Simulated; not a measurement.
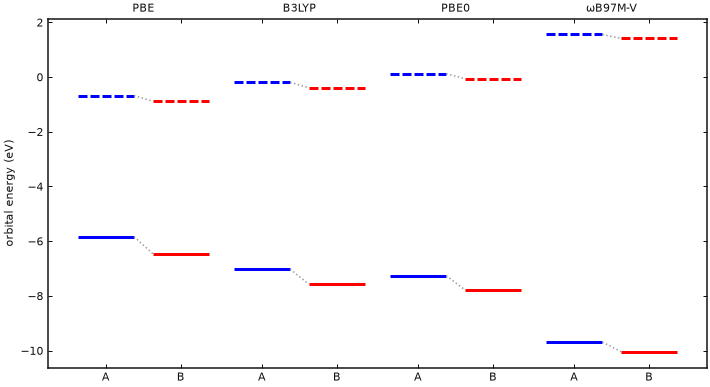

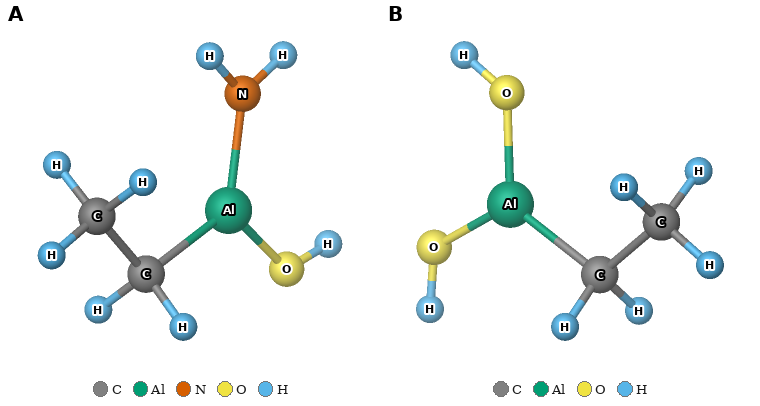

One change: A, C₂H₈AlNO (SMILES C[CH2][Al]([NH2])[OH]), becomes B, C₂H₇AlO₂ (SMILES C[CH2][Al]([OH])[OH]). NH₂ on Al is replaced by OH. HOMO (solid) and LUMO (dashed) computed in def2-TZVPP at PBE0-D4/def2-TZVP geometries, both minima by their frequencies, gas phase. Empty levels above zero depend strongly on the basis.

**What does the change do to HOMO and LUMO?**

PBE: the HOMO falls by 0.62 eV, the LUMO falls by 0.20 eV, and the separation goes from 5.15 to 5.57 eV. B3LYP: the HOMO falls by 0.56 eV, the LUMO falls by 0.19 eV, and the separation goes from 6.82 to 7.19 eV. PBE0: the HOMO falls by 0.52 eV, the LUMO falls by 0.18 eV, and the separation goes from 7.38 to 7.72 eV. ωB97M-V: the HOMO falls by 0.36 eV, the LUMO falls by 0.14 eV, and the separation goes from 11.24 to 11.45 eV.

**Do the functionals agree on the effect?**

They agree on the direction for both levels; the HOMO shift lies between −0.62 and −0.36 eV and the LUMO shift between −0.20 and −0.14 eV, while the separations themselves differ by up to 6.1 eV between functionals.

Known limits of this run: one conformer of each flexible molecule.
